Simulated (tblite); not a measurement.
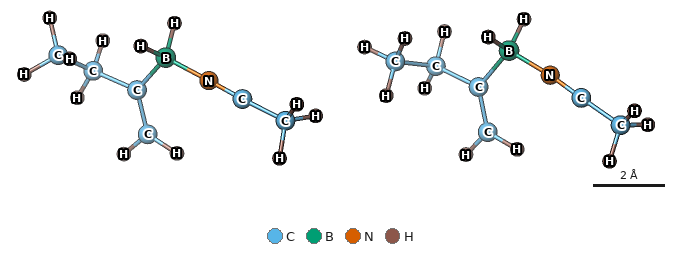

Two geometries of C$_{6}$H$_{12}$BN, drawn at one scale. One is the start of a relaxation, the other its converged end. The picture is a ball-and-stick view, seen at a tilt.

The calculation used GFN2-xTB geometry optimisation, gas phase in tblite 0.8.0. 

> Which geometry has the lower energy?

The right one is the relaxed one. An H atom moves most after the best rigid fit: 1.16 Å. By element the largest moves are H 1.16 Å, B 0.22 Å, C 0.20 Å, N 0.16 Å. Near-neighbour distances that change, for instance: B–C 1.544 → 1.620 Å, C–H 1.138 → 1.090 Å, C–C 1.501 → 1.529 Å, C–C 1.459 → 1.432 Å. Bond angles that change, for instance: N–B–H 112.3° → 105.7°, C–B–H 105.6° → 111.7°, N–B–H 111.4° → 105.5°. Groups turn about C–C by about 60°. After 135 geometry steps the energy has fallen by 52.7 kJ/mol.

Time and hardware: the GFN2-xTB geometry optimisation behind this (20 atoms in its input) took 1.4 s of wall time on one thread of Arm Neoverse N1, with a peak memory of 0.18 GiB. The host was shared with other jobs, which can slow a run.
